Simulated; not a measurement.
SnH₃S: several calculations on one system

Part 1: Relaxation

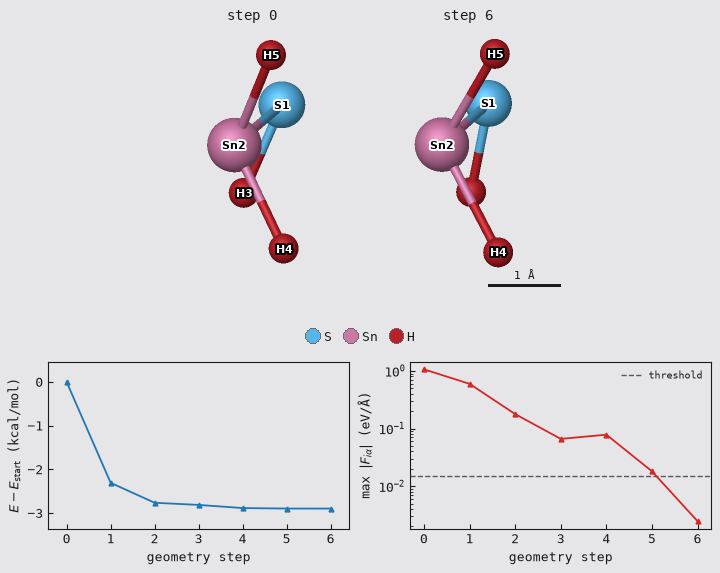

First and last geometry of a relaxation of SnH3S (multiplicity 2), with the history of the run. Style: ball-and-stick. Shown from a free direction.

The run was meant to prepare an end point of a later path (torsion) calculation, from a guessed geometry; whether the relaxed structure still is that end point isn't judged here.

These are results of UKS B3LYP-D4/def2-SVP, not measurements. (collinear spin; force threshold 0.015 eV/Å; at most 40 steps)

What do the curves and the structures tell?

It converged. The atom that moves furthest after the best rigid fit is H3 (0.16 Å). By element the largest moves are H 0.16 Å, S 0.15 Å, Sn 0.13 Å. Near-neighbour distances that change, for instance: Sn2–H4 1.672 → 1.749 Å, S1–H3 1.414 → 1.354 Å, Sn2–H5 1.748 → 1.742 Å. Among the angles between lasting bonds that change: S1–Sn2–H5 109.9° → 102.5°, Sn2–S1–H3 89.0° → 94.0°, S1–Sn2–H4 110.2° → 106.9°. After 6 geometry steps the energy has fallen by 2.90 kcal/mol. Largest force component: 1.1 eV/Å at the start, 0.0025 eV/Å at the end.

```tsv
step	E − E(0), kcal/mol	largest force component, eV/Å
0	0.00	1.0639
1	-2.31	0.5963
2	-2.76	0.1780
3	-2.81	0.0661
4	-2.88	0.0783
5	-2.89	0.0181
6	-2.90	0.0025
```

Part 2: Relaxation

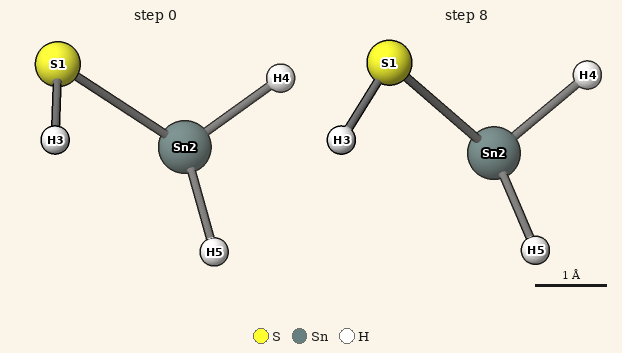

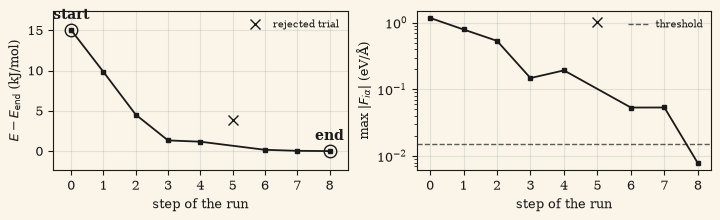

First and last geometry of a relaxation of SnH3S (multiplicity 2), with the history of the run. Style: ball-and-stick. Shown at a tilt.

The run was meant to prepare an end point of a later path (torsion) calculation, from a guessed geometry; whether the relaxed structure still is that end point isn't judged here.

Level of theory: UKS B3LYP-D4/def2-SVP.

The input:
```yaml
crystal:
  periodic: [false, false, false]
  atoms:
    - { symbol: S, position_ang: [1.0378, -0.8553, 1.128] }
    - { symbol: Sn, position_ang: [-0.0511, 0.3995, -0.6984] }
    - { symbol: H, position_ang: [0.3205, -2.0081, 0.7315] }
    - { symbol: H, position_ang: [1.10216, 1.06785, -1.70848] }
    - { symbol: H, position_ang: [-1.08512, -0.66635, -1.62022] }
magnetization:
  spin_polarized: true
  initial_magnetization: 1
basis:
  gaussian: { orbitals: def2-SVP }
hamiltonian:
  xc: b3lyp
  dispersion: d4
relax:
  f_tol: 0.015
  max_steps: 40
```

Run as
```bash
dft run input.yaml --threads 1 --pin off --max-ram 2048MiB --backend cpu --events-out ev --progress --plain --runs-dir out
```

### What do the curves and the structures tell?

It converged. The atom that moves furthest after the best rigid fit is H3 (0.41 Å). Largest moves by element: H 0.41 Å, S 0.41 Å, Sn 0.09 Å. Near-neighbour distances that change, for instance: Sn2–H4 1.672 → 1.742 Å, S1–H3 1.414 → 1.354 Å. Bond angles that change, for instance: S1–Sn2–H4 110.2° → 102.5°, Sn2–S1–H3 89.0° → 94.0°, S1–Sn2–H5 109.9° → 106.9°. Among other motions, groups turn about S1–Sn2 by about 40°. After 7 accepted moves (8 points after the start) the energy has fallen by 15.0 kJ/mol. The largest force component goes from 1.2 to 0.0078 eV/Å. The line search rejected the trial step at point 5 of the run, counted from 0. The run took 35 s on 1 thread of Intel(R) Xeon(R) Processor @ 2.70GHz, on a shared host, peak memory 0.17 GiB.

```
step  E − E(0), kJ/mol  largest force component, eV/Å      note
   0              0.00                         1.1814          
   1             -5.20                         0.7923          
   2            -10.50                         0.5348          
   3            -13.70                         0.1479          
   4            -13.86                         0.1930          
   5            -11.22                         1.0397  rejected
   6            -14.87                         0.0535          
   7            -15.00                         0.0535          
   8            -15.03                         0.0078
```

Part 3: Path

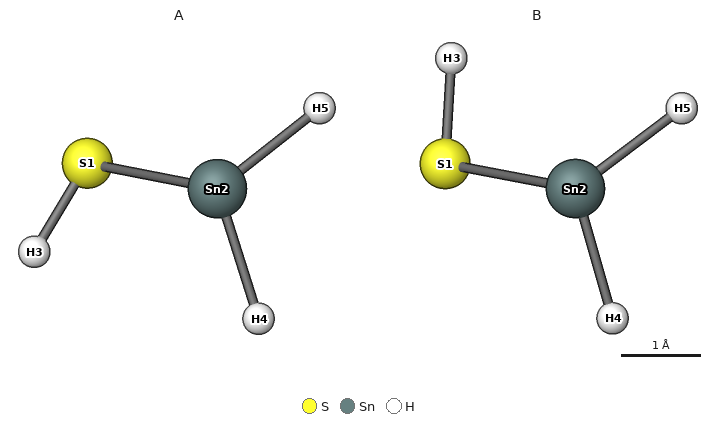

The two relaxed end points of a path for SnH3S (multiplicity 2). Style: ball-and-stick. Shown at a tilt.

Method: UKS B3LYP-D4/def2-SVP.

Settings: 9 movable images; climbing image; force threshold 0.03 eV/Å; iteration limit 57.

Start:
```xyz
5

S     1.0813   -0.8541    0.9852
Sn   -0.0256    0.4002   -0.8270
H     0.2700   -1.9315    0.8632
H    -1.7483    0.2725   -0.5534
H     0.4725    2.0393   -0.5094
```

End:
```xyz
5

S     0.1121   -1.4189    0.9176
Sn   -0.2425    0.2734   -0.8415
H     1.4546   -1.2444    0.9486
H    -1.9422    0.6246   -0.6913
H     0.6678    1.6917   -0.3748
```

Predict the minimum-energy path and its barrier.

Answer. The barrier is about 11.5 kJ/mol in both directions, with image 5 at the top; the ends have the same energy. The motion is a rotation about the S1–Sn2 bond by about 150°. No bond forms or breaks between the ends. Bond angles that change up to the highest image, for instance: S1–Sn2–H5 102.5° → 107.9°. The band converged in 7 iterations. The largest component of the band force went from 21 to 0.016 eV/Å. The climbing image converged on the top of the path. Its vibrational analysis gives one imaginary mode (281i cm⁻¹), as a transition state must have.

Energies of the converged images:

```json
{"image": "0", "path (Å)": "0.00", "E (kJ/mol)": "0.0"}
{"image": "1", "path (Å)": "0.24", "E (kJ/mol)": "0.8"}
{"image": "2", "path (Å)": "0.48", "E (kJ/mol)": "3.2"}
{"image": "3", "path (Å)": "0.72", "E (kJ/mol)": "6.8"}
{"image": "4", "path (Å)": "0.96", "E (kJ/mol)": "10.2"}
{"image": "5", "path (Å)": "1.20", "E (kJ/mol)": "11.5"}
{"image": "6", "path (Å)": "1.44", "E (kJ/mol)": "10.1"}
{"image": "7", "path (Å)": "1.68", "E (kJ/mol)": "6.8"}
{"image": "8", "path (Å)": "1.91", "E (kJ/mol)": "3.3"}
{"image": "9", "path (Å)": "2.15", "E (kJ/mol)": "0.8"}
{"image": "10", "path (Å)": "2.39", "E (kJ/mol)": "0.0"}
```

The geometry at the top of the path:

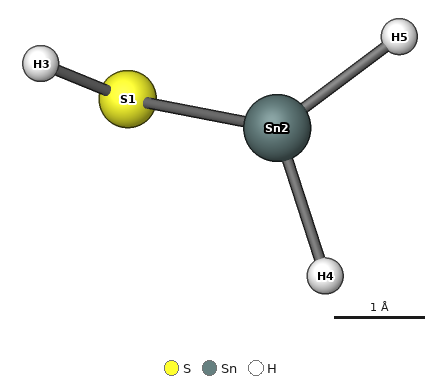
